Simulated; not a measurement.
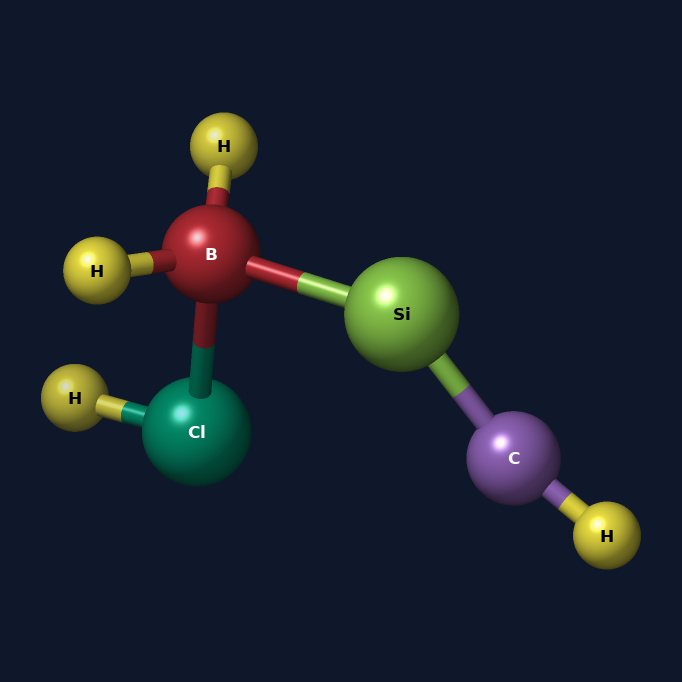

Figure made from data computed with an electronic-structure code.

Every bond is drawn as one stick, whatever its order.

Give the formula.

Answer. CH₄BClSi, 8 atoms: 1 carbon, 4 hydrogen, 1 boron, 1 chlorine and 1 silicon.

How many atoms are distinct by symmetry?

Answer. 7: 1 B, 1 Si, 1 C, 1 Cl, 2 H, 1 H, 1 H.

Count the bonded pairs by element.

Answer. 2 B–H, 1 B–Si, 1 C–Si, 1 C–H, 1 B–Cl, 1 Cl–H. Sticks follow a distance rule.

Which point group does it belong to?

Answer. Cs.

Timing: the PBE0-D4/def2-TZVP run behind this (8 atoms in its input) took 43 s of wall time on 2 threads of Arm Neoverse V2. The host was shared with other jobs. The program was a development build.
